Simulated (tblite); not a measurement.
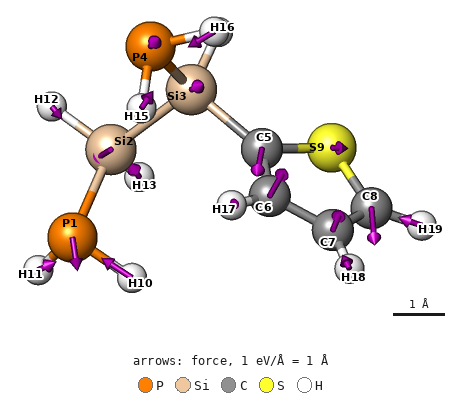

Starting geometry of C4H10P2SSi2 with the computed forces as purple arrows. Style: ball-and-stick. Shown at a tilt.

Level of theory: tblite, GFN2-xTB geometry optimisation, gas phase. 

Q: What follows when this structure is relaxed?

A: It isn't relaxed: the largest force vector, on a C atom, is 1.11 eV/Å. The final displacements have little in common with the starting forces (cosine between the two patterns 0.18). The atom that moves furthest after the best rigid fit is an H atom (0.68 Å). By element the largest moves are H 0.68 Å, P 0.30 Å, S 0.15 Å, C 0.14 Å, Si 0.09 Å. Some distances before and after: Si–Si 2.290 → 2.342 Å, H–P 1.425 → 1.383 Å, H–Si 1.503 → 1.469 Å, C–C 1.396 → 1.366 Å. Among the angles between lasting bonds that change: Si–C–S 115.8° → 121.7°, P–Si–Si 112.3° → 106.9°, Si–C–C 133.1° → 127.9°. Among other motions, torsion angles change about P–Si by about 30°. Over 96 geometry steps the energy falls by 21.0 kJ/mol.
